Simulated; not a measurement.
# Run report: WH8O2, molecular dynamics (part 1 of 4)

WH8O2, computed with RKS PBE/def2-SVP.

It belongs to a series of runs on one base structure; here: dynamics from the highest image of the converged band. Figures and captions count atoms from 1; the log counts them from 0 in places.

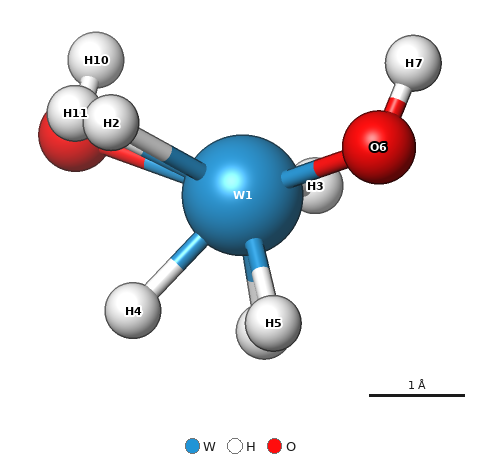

The structure as given in the input (ball-and-stick view, seen at a tilt; atoms are numbered from 1 in the order of the input). Sticks mark near contacts.

The input
```yaml
crystal:
  periodic: [false, false, false]
  atoms:
    - { symbol: W, position_ang: [0.309045, -0.106048, 0.233235] }
    - { symbol: H, position_ang: [-0.139325, 0.349544, 2.077614] }
    - { symbol: H, position_ang: [1.59898, -0.258867, -0.904752] }
    - { symbol: H, position_ang: [-0.594433, 1.310487, 0.134181] }
    - { symbol: H, position_ang: [-1.25718, -0.142047, -0.357258] }
    - { symbol: O, position_ang: [-0.281057, -1.929925, 0.401166] }
    - { symbol: H, position_ang: [0.46001, -2.52011, 0.675208] }
    - { symbol: H, position_ang: [0.117054, 0.598025, -1.294682] }
    - { symbol: O, position_ang: [1.517102, 1.480626, 1.0558] }
    - { symbol: H, position_ang: [2.433504, 1.158696, 1.185372] }
    - { symbol: H, position_ang: [0.624398, 0.938718, 1.884815] }
basis:
  gaussian: { orbitals: def2-SVP }
hamiltonian:
  xc: pbe
md:
  timestep: 0.5
  n_steps: 200
  ensemble: nve
  temperature: 300.0
  initial_velocities: maxwell_boltzmann
  seed: 3966
```

Command:
```bash
dft run input.yaml --threads 2 --pin off --max-ram 3072MiB --backend cpu --events-out ev --progress --plain --runs-dir out
```

The program's output
```
Engine: dft, aarch64-unknown-linux-gnu
Functional definition: PBE
  parameter kappa = 0.804
  parameter beta = 0.06672455060314922
  exchange = pbe_x(kappa = kappa, mu = beta*pi^2/3)
  correlation = pbe_c(beta = beta)
1057 factors; their error is unknown
mean field evaluation 1: about -6031.6237 eV, gradient 7.2e1 eV
mean field evaluation 2: about -5924.3397 eV, gradient 2.2e2 eV
mean field evaluation 4: about -6039.4948 eV, gradient 2.7e1 eV
mean field evaluation 8: about -6041.3463 eV, gradient 5.9e-1 eV
mean field evaluation 16: about -6041.3009 eV, gradient 9.3e-4 eV
mean field -6041.30092489 eV, -222.0137140490 hartree, gradient 3.5e-5 eV, S^2 0.000000; 0 other end points of the search recorded, 0 dependent functions left out
the calculation of the forces begins
reference -6041.30099150 eV, -222.0137164966 hartree; 19, 19 occupied and 81, 81 virtual orbitals, 1057 factors
md step     0: t =     0.00 fs  T =   300.0 K  F+E_penalty+E_count = -6041.30092489 eV  E_kin = 0.349002 eV  conserved = -6040.95192290 eV  (31 SCF iters)
these checks for a lower state are left out or cut short: starts, cluster_reference, orbital_swaps, neighbouring_geometries, increment
1057 factors; their error is unknown
mean field -6041.29374776 eV, -222.0134502943 hartree, gradient 1.1e-5 eV, S^2 0.000000; 0 other end points of the search recorded, 0 dependent functions left out
the calculation of the forces begins
reference -6041.29381434 eV, -222.0134527411 hartree; 19, 19 occupied and 81, 81 virtual orbitals, 1057 factors
md step     1: t =     0.50 fs  T =   293.9 K  F+E_penalty+E_count = -6041.29374776 eV  E_kin = 0.341941 eV  conserved = -6040.95180722 eV  (33 SCF iters)
[... from here on the SCF iterations and repeated set-up lines of each step are left out, up to the last step ...]
md step     2: t =     1.00 fs  T =   277.2 K  F+E_penalty+E_count = -6041.27396413 eV  E_kin = 0.322475 eV  conserved = -6040.95148962 eV  (34 SCF iters)
md step     3: t =     1.50 fs  T =   254.0 K  F+E_penalty+E_count = -6041.24652688 eV  E_kin = 0.295441 eV  conserved = -6040.95108543 eV  (33 SCF iters)
md step     4: t =     2.00 fs  T =   229.5 K  F+E_penalty+E_count = -6041.21772184 eV  E_kin = 0.266975 eV  conserved = -6040.95074672 eV  (35 SCF iters)
md step     5: t =     2.50 fs  T =   208.2 K  F+E_penalty+E_count = -6041.19282453 eV  E_kin = 0.242240 eV  conserved = -6040.95058444 eV  (35 SCF iters)
md step     6: t =     3.00 fs  T =   192.4 K  F+E_penalty+E_count = -6041.17441163 eV  E_kin = 0.223807 eV  conserved = -6040.95060482 eV  (34 SCF iters)
md step     7: t =     3.50 fs  T =   181.8 K  F+E_penalty+E_count = -6041.16223756 eV  E_kin = 0.211517 eV  conserved = -6040.95072038 eV  (34 SCF iters)
md step     8: t =     4.00 fs  T =   175.1 K  F+E_penalty+E_count = -6041.15453852 eV  E_kin = 0.203720 eV  conserved = -6040.95081809 eV  (34 SCF iters)
md step     9: t =     4.50 fs  T =   171.0 K  F+E_penalty+E_count = -6041.14977269 eV  E_kin = 0.198949 eV  conserved = -6040.95082339 eV  (34 SCF iters)
md step    10: t =     5.00 fs  T =   169.4 K  F+E_penalty+E_count = -6041.14781134 eV  E_kin = 0.197087 eV  conserved = -6040.95072467 eV  (34 SCF iters)
md step    11: t =     5.50 fs  T =   171.6 K  F+E_penalty+E_count = -6041.15016752 eV  E_kin = 0.199602 eV  conserved = -6040.95056562 eV  (34 SCF iters)
md step    12: t =     6.00 fs  T =   179.6 K  F+E_penalty+E_count = -6041.15933608 eV  E_kin = 0.208905 eV  conserved = -6040.95043086 eV  (34 SCF iters)
md step    13: t =     6.50 fs  T =   195.2 K  F+E_penalty+E_count = -6041.17748768 eV  E_kin = 0.227063 eV  conserved = -6040.95042440 eV  (33 SCF iters)
md step    14: t =     7.00 fs  T =   218.6 K  F+E_penalty+E_count = -6041.20488260 eV  E_kin = 0.254250 eV  conserved = -6040.95063310 eV  (33 SCF iters)
md step    15: t =     7.50 fs  T =   247.2 K  F+E_penalty+E_count = -6041.23860989 eV  E_kin = 0.287537 eV  conserved = -6040.95107275 eV  (33 SCF iters)
md step    16: t =     8.00 fs  T =   275.8 K  F+E_penalty+E_count = -6041.27247276 eV  E_kin = 0.320834 eV  conserved = -6040.95163909 eV  (33 SCF iters)
md step    17: t =     8.50 fs  T =   297.9 K  F+E_penalty+E_count = -6041.29871186 eV  E_kin = 0.346613 eV  conserved = -6040.95209844 eV  (32 SCF iters)
md step    18: t =     9.00 fs  T =   309.0 K  F+E_penalty+E_count = -6041.31160029 eV  E_kin = 0.359441 eV  conserved = -6040.95215899 eV  (32 SCF iters)
md step    19: t =     9.50 fs  T =   309.5 K  F+E_penalty+E_count = -6041.31167227 eV  E_kin = 0.360011 eV  conserved = -6040.95166110 eV  (32 SCF iters)
md step    20: t =    10.00 fs  T =   306.8 K  F+E_penalty+E_count = -6041.30768706 eV  E_kin = 0.356875 eV  conserved = -6040.95081183 eV  (32 SCF iters)
md step    21: t =    10.50 fs  T =   312.0 K  F+E_penalty+E_count = -6041.31313224 eV  E_kin = 0.362960 eV  conserved = -6040.95017265 eV  (32 SCF iters)
md step    22: t =    11.00 fs  T =   333.3 K  F+E_penalty+E_count = -6041.33789270 eV  E_kin = 0.387691 eV  conserved = -6040.95020156 eV  (33 SCF iters)
md step    23: t =    11.50 fs  T =   370.4 K  F+E_penalty+E_count = -6041.38167433 eV  E_kin = 0.430870 eV  conserved = -6040.95080434 eV  (33 SCF iters)
md step    24: t =    12.00 fs  T =   415.9 K  F+E_penalty+E_count = -6041.43531241 eV  E_kin = 0.483821 eV  conserved = -6040.95149178 eV  (33 SCF iters)
md step    25: t =    12.50 fs  T =   460.8 K  F+E_penalty+E_count = -6041.48789585 eV  E_kin = 0.536024 eV  conserved = -6040.95187207 eV  (34 SCF iters)
md step    26: t =    13.00 fs  T =   499.4 K  F+E_penalty+E_count = -6041.53286358 eV  E_kin = 0.581002 eV  conserved = -6040.95186127 eV  (34 SCF iters)
md step    27: t =    13.50 fs  T =   531.3 K  F+E_penalty+E_count = -6041.56968985 eV  E_kin = 0.618114 eV  conserved = -6040.95157550 eV  (34 SCF iters)
md step    28: t =    14.00 fs  T =   559.8 K  F+E_penalty+E_count = -6041.60237228 eV  E_kin = 0.651196 eV  conserved = -6040.95117616 eV  (33 SCF iters)
md step    29: t =    14.50 fs  T =   589.8 K  F+E_penalty+E_count = -6041.63695900 eV  E_kin = 0.686156 eV  conserved = -6040.95080273 eV  (33 SCF iters)
md step    30: t =    15.00 fs  T =   626.4 K  F+E_penalty+E_count = -6041.67924022 eV  E_kin = 0.728663 eV  conserved = -6040.95057712 eV  (33 SCF iters)
md step    31: t =    15.50 fs  T =   672.3 K  F+E_penalty+E_count = -6041.73269547 eV  E_kin = 0.782078 eV  conserved = -6040.95061780 eV  (32 SCF iters)
md step    32: t =    16.00 fs  T =   726.8 K  F+E_penalty+E_count = -6041.79658707 eV  E_kin = 0.845567 eV  conserved = -6040.95101988 eV  (32 SCF iters)
md step    33: t =    16.50 fs  T =   784.6 K  F+E_penalty+E_count = -6041.86459278 eV  E_kin = 0.912814 eV  conserved = -6040.95177844 eV  (32 SCF iters)
md step    34: t =    17.00 fs  T =   835.9 K  F+E_penalty+E_count = -6041.92515974 eV  E_kin = 0.972480 eV  conserved = -6040.95267931 eV  (33 SCF iters)
md step    35: t =    17.50 fs  T =   869.8 K  F+E_penalty+E_count = -6041.96512619 eV  E_kin = 1.011879 eV  conserved = -6040.95324741 eV  (33 SCF iters)
md step    36: t =    18.00 fs  T =   880.3 K  F+E_penalty+E_count = -6041.97704923 eV  E_kin = 1.024111 eV  conserved = -6040.95293814 eV  (33 SCF iters)
md step    37: t =    18.50 fs  T =   872.6 K  F+E_penalty+E_count = -6041.96687749 eV  E_kin = 1.015172 eV  conserved = -6040.95170543 eV  (33 SCF iters)
md step    38: t =    19.00 fs  T =   862.4 K  F+E_penalty+E_count = -6041.95368901 eV  E_kin = 1.003242 eV  conserved = -6040.95044701 eV  (32 SCF iters)
md step    39: t =    19.50 fs  T =   864.7 K  F+E_penalty+E_count = -6041.95623491 eV  E_kin = 1.005957 eV  conserved = -6040.95027782 eV  (34 SCF iters)
md step    40: t =    20.00 fs  T =   882.0 K  F+E_penalty+E_count = -6041.97725560 eV  E_kin = 1.026095 eV  conserved = -6040.95116039 eV  (34 SCF iters)
md step    41: t =    20.50 fs  T =   904.1 K  F+E_penalty+E_count = -6042.00383819 eV  E_kin = 1.051769 eV  conserved = -6040.95206909 eV  (34 SCF iters)
md step    42: t =    21.00 fs  T =   919.3 K  F+E_penalty+E_count = -6042.02179446 eV  E_kin = 1.069468 eV  conserved = -6040.95232668 eV  (34 SCF iters)
md step    43: t =    21.50 fs  T =   923.3 K  F+E_penalty+E_count = -6042.02611846 eV  E_kin = 1.074099 eV  conserved = -6040.95201986 eV  (34 SCF iters)
md step    44: t =    22.00 fs  T =   919.0 K  F+E_penalty+E_count = -6042.02061586 eV  E_kin = 1.069105 eV  conserved = -6040.95151049 eV  (34 SCF iters)
md step    45: t =    22.50 fs  T =   912.6 K  F+E_penalty+E_count = -6042.01277552 eV  E_kin = 1.061720 eV  conserved = -6040.95105527 eV  (34 SCF iters)
md step    46: t =    23.00 fs  T =   910.2 K  F+E_penalty+E_count = -6042.00962868 eV  E_kin = 1.058857 eV  conserved = -6040.95077198 eV  (33 SCF iters)
md step    47: t =    23.50 fs  T =   915.4 K  F+E_penalty+E_count = -6042.01560866 eV  E_kin = 1.064887 eV  conserved = -6040.95072215 eV  (33 SCF iters)
md step    48: t =    24.00 fs  T =   928.7 K  F+E_penalty+E_count = -6042.03139703 eV  E_kin = 1.080436 eV  conserved = -6040.95096152 eV  (34 SCF iters)
md step    49: t =    24.50 fs  T =   946.9 K  F+E_penalty+E_count = -6042.05307472 eV  E_kin = 1.101562 eV  conserved = -6040.95151222 eV  (33 SCF iters)
md step    50: t =    25.00 fs  T =   962.6 K  F+E_penalty+E_count = -6042.07203105 eV  E_kin = 1.119775 eV  conserved = -6040.95225598 eV  (34 SCF iters)
md step    51: t =    25.50 fs  T =   966.5 K  F+E_penalty+E_count = -6042.07718493 eV  E_kin = 1.124370 eV  conserved = -6040.95281478 eV  (34 SCF iters)
md step    52: t =    26.00 fs  T =   952.7 K  F+E_penalty+E_count = -6042.06097327 eV  E_kin = 1.108331 eV  conserved = -6040.95264208 eV  (33 SCF iters)
md step    53: t =    26.50 fs  T =   924.5 K  F+E_penalty+E_count = -6042.02712780 eV  E_kin = 1.075545 eV  conserved = -6040.95158238 eV  (33 SCF iters)
md step    54: t =    27.00 fs  T =   895.2 K  F+E_penalty+E_count = -6041.99192029 eV  E_kin = 1.041438 eV  conserved = -6040.95048234 eV  (32 SCF iters)
md step    55: t =    27.50 fs  T =   877.5 K  F+E_penalty+E_count = -6041.97140687 eV  E_kin = 1.020872 eV  conserved = -6040.95053460 eV  (32 SCF iters)
md step    56: t =    28.00 fs  T =   871.0 K  F+E_penalty+E_count = -6041.96492603 eV  E_kin = 1.013274 eV  conserved = -6040.95165183 eV  (32 SCF iters)
md step    57: t =    28.50 fs  T =   862.9 K  F+E_penalty+E_count = -6041.95639296 eV  E_kin = 1.003844 eV  conserved = -6040.95254847 eV  (33 SCF iters)
md step    58: t =    29.00 fs  T =   842.2 K  F+E_penalty+E_count = -6041.93223609 eV  E_kin = 0.979812 eV  conserved = -6040.95242413 eV  (32 SCF iters)
md step    59: t =    29.50 fs  T =   809.7 K  F+E_penalty+E_count = -6041.89351828 eV  E_kin = 0.941964 eV  conserved = -6040.95155385 eV  (33 SCF iters)
md step    60: t =    30.00 fs  T =   775.5 K  F+E_penalty+E_count = -6041.85282842 eV  E_kin = 0.902216 eV  conserved = -6040.95061279 eV  (33 SCF iters)
md step    61: t =    30.50 fs  T =   751.6 K  F+E_penalty+E_count = -6041.82447391 eV  E_kin = 0.874413 eV  conserved = -6040.95006089 eV  (33 SCF iters)
md step    62: t =    31.00 fs  T =   745.4 K  F+E_penalty+E_count = -6041.81717629 eV  E_kin = 0.867154 eV  conserved = -6040.95002185 eV  (33 SCF iters)
md step    63: t =    31.50 fs  T =   757.6 K  F+E_penalty+E_count = -6041.83170851 eV  E_kin = 0.881289 eV  conserved = -6040.95041994 eV  (33 SCF iters)
md step    64: t =    32.00 fs  T =   782.8 K  F+E_penalty+E_count = -6041.86178566 eV  E_kin = 0.910660 eV  conserved = -6040.95112548 eV  (32 SCF iters)
md step    65: t =    32.50 fs  T =   811.6 K  F+E_penalty+E_count = -6041.89612756 eV  E_kin = 0.944138 eV  conserved = -6040.95198941 eV  (32 SCF iters)
md step    66: t =    33.00 fs  T =   832.4 K  F+E_penalty+E_count = -6041.92112581 eV  E_kin = 0.968362 eV  conserved = -6040.95276336 eV  (32 SCF iters)
md step    67: t =    33.50 fs  T =   835.6 K  F+E_penalty+E_count = -6041.92512766 eV  E_kin = 0.972111 eV  conserved = -6040.95301672 eV  (32 SCF iters)
md step    68: t =    34.00 fs  T =   819.1 K  F+E_penalty+E_count = -6041.90515114 eV  E_kin = 0.952849 eV  conserved = -6040.95230199 eV  (32 SCF iters)
md step    69: t =    34.50 fs  T =   792.7 K  F+E_penalty+E_count = -6041.87294766 eV  E_kin = 0.922173 eV  conserved = -6040.95077491 eV  (32 SCF iters)
md step    70: t =    35.00 fs  T =   775.3 K  F+E_penalty+E_count = -6041.85151457 eV  E_kin = 0.901880 eV  conserved = -6040.94963464 eV  (32 SCF iters)
md step    71: t =    35.50 fs  T =   779.9 K  F+E_penalty+E_count = -6041.85736246 eV  E_kin = 0.907291 eV  conserved = -6040.95007145 eV  (33 SCF iters)
md step    72: t =    36.00 fs  T =   801.5 K  F+E_penalty+E_count = -6041.88407889 eV  E_kin = 0.932430 eV  conserved = -6040.95164893 eV  (33 SCF iters)
md step    73: t =    36.50 fs  T =   821.4 K  F+E_penalty+E_count = -6041.90842109 eV  E_kin = 0.955552 eV  conserved = -6040.95286873 eV  (33 SCF iters)
md step    74: t =    37.00 fs  T =   824.0 K  F+E_penalty+E_count = -6041.91156742 eV  E_kin = 0.958631 eV  conserved = -6040.95293609 eV  (33 SCF iters)
md step    75: t =    37.50 fs  T =   807.6 K  F+E_penalty+E_count = -6041.89157905 eV  E_kin = 0.939474 eV  conserved = -6040.95210525 eV  (33 SCF iters)
md step    76: t =    38.00 fs  T =   781.9 K  F+E_penalty+E_count = -6041.86063635 eV  E_kin = 0.909649 eV  conserved = -6040.95098695 eV  (33 SCF iters)
md step    77: t =    38.50 fs  T =   761.5 K  F+E_penalty+E_count = -6041.83598288 eV  E_kin = 0.885906 eV  conserved = -6040.95007725 eV  (33 SCF iters)
md step    78: t =    39.00 fs  T =   758.4 K  F+E_penalty+E_count = -6041.83193591 eV  E_kin = 0.882262 eV  conserved = -6040.94967383 eV  (32 SCF iters)
md step    79: t =    39.50 fs  T =   777.9 K  F+E_penalty+E_count = -6041.85488245 eV  E_kin = 0.904979 eV  conserved = -6040.94990298 eV  (33 SCF iters)
md step    80: t =    40.00 fs  T =   817.0 K  F+E_penalty+E_count = -6041.90115326 eV  E_kin = 0.950429 eV  conserved = -6040.95072471 eV  (33 SCF iters)
md step    81: t =    40.50 fs  T =   864.6 K  F+E_penalty+E_count = -6041.95774423 eV  E_kin = 1.005831 eV  conserved = -6040.95191332 eV  (34 SCF iters)
md step    82: t =    41.00 fs  T =   905.3 K  F+E_penalty+E_count = -6042.00615696 eV  E_kin = 1.053133 eV  conserved = -6040.95302416 eV  (33 SCF iters)
md step    83: t =    41.50 fs  T =   925.2 K  F+E_penalty+E_count = -6042.02968440 eV  E_kin = 1.076265 eV  conserved = -6040.95341902 eV  (32 SCF iters)
md step    84: t =    42.00 fs  T =   920.3 K  F+E_penalty+E_count = -6042.02319007 eV  E_kin = 1.070589 eV  conserved = -6040.95260137 eV  (32 SCF iters)
md step    85: t =    42.50 fs  T =   901.6 K  F+E_penalty+E_count = -6041.99976197 eV  E_kin = 1.048812 eV  conserved = -6040.95095010 eV  (32 SCF iters)
md step    86: t =    43.00 fs  T =   889.0 K  F+E_penalty+E_count = -6041.98405935 eV  E_kin = 1.034160 eV  conserved = -6040.94989897 eV  (33 SCF iters)
md step    87: t =    43.50 fs  T =   894.9 K  F+E_penalty+E_count = -6041.99155160 eV  E_kin = 1.041102 eV  conserved = -6040.95045002 eV  (33 SCF iters)
md step    88: t =    44.00 fs  T =   913.5 K  F+E_penalty+E_count = -6042.01458129 eV  E_kin = 1.062729 eV  conserved = -6040.95185205 eV  (33 SCF iters)
md step    89: t =    44.50 fs  T =   928.2 K  F+E_penalty+E_count = -6042.03252450 eV  E_kin = 1.079792 eV  conserved = -6040.95273275 eV  (31 SCF iters)
md step    90: t =    45.00 fs  T =   927.3 K  F+E_penalty+E_count = -6042.03143812 eV  E_kin = 1.078803 eV  conserved = -6040.95263491 eV  (33 SCF iters)
md step    91: t =    45.50 fs  T =   911.1 K  F+E_penalty+E_count = -6042.01182737 eV  E_kin = 1.059898 eV  conserved = -6040.95192981 eV  (33 SCF iters)
md step    92: t =    46.00 fs  T =   887.9 K  F+E_penalty+E_count = -6041.98402435 eV  E_kin = 1.032921 eV  conserved = -6040.95110342 eV  (33 SCF iters)
md step    93: t =    46.50 fs  T =   868.6 K  F+E_penalty+E_count = -6041.96087855 eV  E_kin = 1.010433 eV  conserved = -6040.95044536 eV  (33 SCF iters)
md step    94: t =    47.00 fs  T =   862.0 K  F+E_penalty+E_count = -6041.95289064 eV  E_kin = 1.002796 eV  conserved = -6040.95009460 eV  (33 SCF iters)
md step    95: t =    47.50 fs  T =   872.9 K  F+E_penalty+E_count = -6041.96564985 eV  E_kin = 1.015502 eV  conserved = -6040.95014792 eV  (33 SCF iters)
md step    96: t =    48.00 fs  T =   900.4 K  F+E_penalty+E_count = -6041.99818437 eV  E_kin = 1.047509 eV  conserved = -6040.95067545 eV  (33 SCF iters)
md step    97: t =    48.50 fs  T =   937.3 K  F+E_penalty+E_count = -6042.04206181 eV  E_kin = 1.090452 eV  conserved = -6040.95161013 eV  (33 SCF iters)
md step    98: t =    49.00 fs  T =   971.6 K  F+E_penalty+E_count = -6042.08289165 eV  E_kin = 1.130316 eV  conserved = -6040.95257575 eV  (31 SCF iters)
md step    99: t =    49.50 fs  T =   991.6 K  F+E_penalty+E_count = -6042.10647768 eV  E_kin = 1.153579 eV  conserved = -6040.95289909 eV  (34 SCF iters)
md step   100: t =    50.00 fs  T =   994.3 K  F+E_penalty+E_count = -6042.10879644 eV  E_kin = 1.156672 eV  conserved = -6040.95212482 eV  (34 SCF iters)
md step   101: t =    50.50 fs  T =   989.3 K  F+E_penalty+E_count = -6042.10178551 eV  E_kin = 1.150947 eV  conserved = -6040.95083860 eV  (34 SCF iters)
md step   102: t =    51.00 fs  T =   991.6 K  F+E_penalty+E_count = -6042.10404615 eV  E_kin = 1.153601 eV  conserved = -6040.95044472 eV  (34 SCF iters)
md step   103: t =    51.50 fs  T =  1005.5 K  F+E_penalty+E_count = -6042.12112789 eV  E_kin = 1.169736 eV  conserved = -6040.95139237 eV  (34 SCF iters)
md step   104: t =    52.00 fs  T =  1020.2 K  F+E_penalty+E_count = -6042.13938214 eV  E_kin = 1.186845 eV  conserved = -6040.95253757 eV  (34 SCF iters)
md step   105: t =    52.50 fs  T =  1021.9 K  F+E_penalty+E_count = -6042.14165363 eV  E_kin = 1.188874 eV  conserved = -6040.95278007 eV  (34 SCF iters)
md step   106: t =    53.00 fs  T =  1006.8 K  F+E_penalty+E_count = -6042.12340279 eV  E_kin = 1.171267 eV  conserved = -6040.95213532 eV  (34 SCF iters)
md step   107: t =    53.50 fs  T =   981.9 K  F+E_penalty+E_count = -6042.09355482 eV  E_kin = 1.142337 eV  conserved = -6040.95121758 eV  (34 SCF iters)
md step   108: t =    54.00 fs  T =   958.7 K  F+E_penalty+E_count = -6042.06587432 eV  E_kin = 1.115344 eV  conserved = -6040.95053072 eV  (33 SCF iters)
```

The PBE/def2-SVP dynamics run behind this (11 atoms in its input) took 5.3 min on 2 threads of Arm Neoverse V2, with a peak memory of 0.14 GiB. The host was shared, and the program was a development build.
